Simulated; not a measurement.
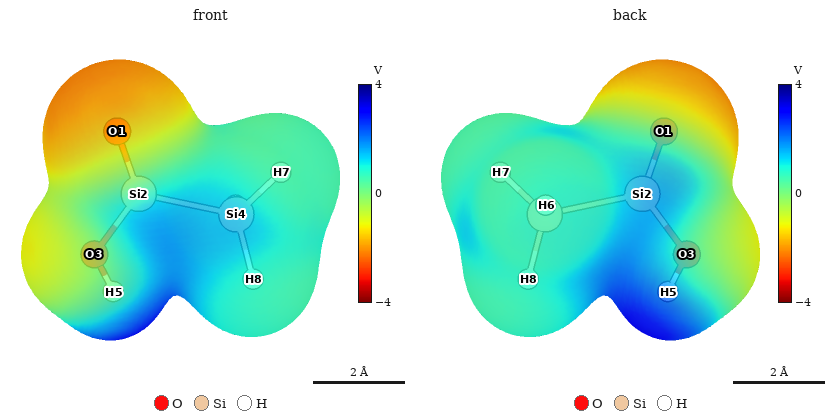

*H4O2Si2 (SMILES O=[Si](O)[SiH3]). The electrostatic potential painted on the density surface at 0.002 e/bohr³, seen from the front and from behind; the colour scale runs from red (negative) to blue (positive).*

Level of theory: RKS PBE-D4/def2-SVP.

```xyz
8

O     1.2356   -1.5895    1.3487
Si    0.8312   -0.3958    0.4497
O     1.9217    0.7036   -0.1608
Si   -1.3646    0.0539   -0.2809
H     1.5464    1.4301   -0.6922
H    -1.5604   -0.6223   -1.6106
H    -2.3435   -0.4795    0.7218
H    -1.5532    1.5364   -0.4662
```

Where is the surface potential most negative and most positive?

The most negative region (about −2.2 V) lies over O1, the most positive (about +3.1 V) over H5. O1 is a likely acceptor of a hydrogen bond.

Cost: the PBE-D4/def2-SVP relaxation behind this (8 atoms in its input) needed 17 s of wall time on one thread of Arm Neoverse V1, with a peak memory of 0.11 GiB. The host was shared, and the program was a development build.
